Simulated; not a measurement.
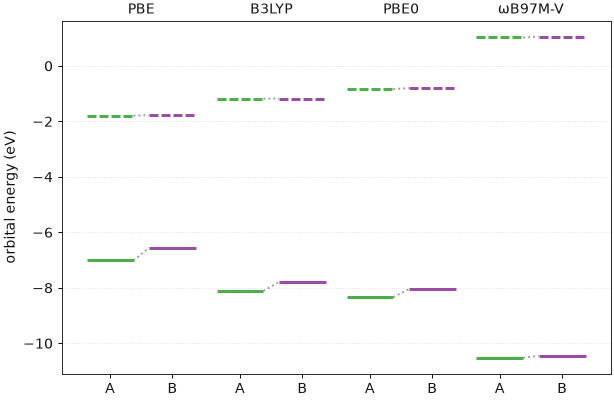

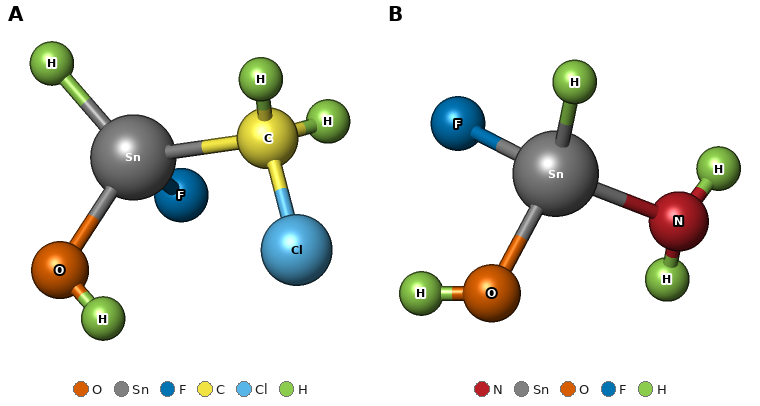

One change: A, CH₄ClFOSn (SMILES [OH][Sn@H]([F])[CH2]Cl), becomes B, SnNH₄OF (SMILES [NH2][Sn@H]([OH])[F]). CH₂Cl (bound through C) on Sn is replaced by NH₂. HOMO (solid) and LUMO (dashed) computed in def2-TZVPP at PBE0-D4/def2-TZVP geometries, both minima by their frequencies, gas phase. Empty levels above zero depend strongly on the basis.

What does the change do to HOMO and LUMO?

Answer. PBE: the HOMO rises by 0.46 eV, the LUMO rises by 0.02 eV, and the separation goes from 5.21 to 4.77 eV. B3LYP: the HOMO rises by 0.32 eV, the LUMO hardly moves, and the separation goes from 6.93 to 6.62 eV. PBE0: the HOMO rises by 0.29 eV, the LUMO rises by 0.04 eV, and the separation goes from 7.50 to 7.25 eV. ωB97M-V: the HOMO rises by 0.07 eV, the LUMO rises by 0.03 eV, and the separation goes from 11.54 to 11.51 eV.

Do the functionals agree on the effect?

Answer. They agree on the direction for both levels; the HOMO shift lies between 0.07 and 0.46 eV and the LUMO shift between 0.01 and 0.04 eV, while the separations themselves differ by up to 6.7 eV between functionals.

Known limits of this run: core potentials past krypton; spin-orbit coupling is left out, and with Sn it can shift these values; one conformer of each flexible molecule.
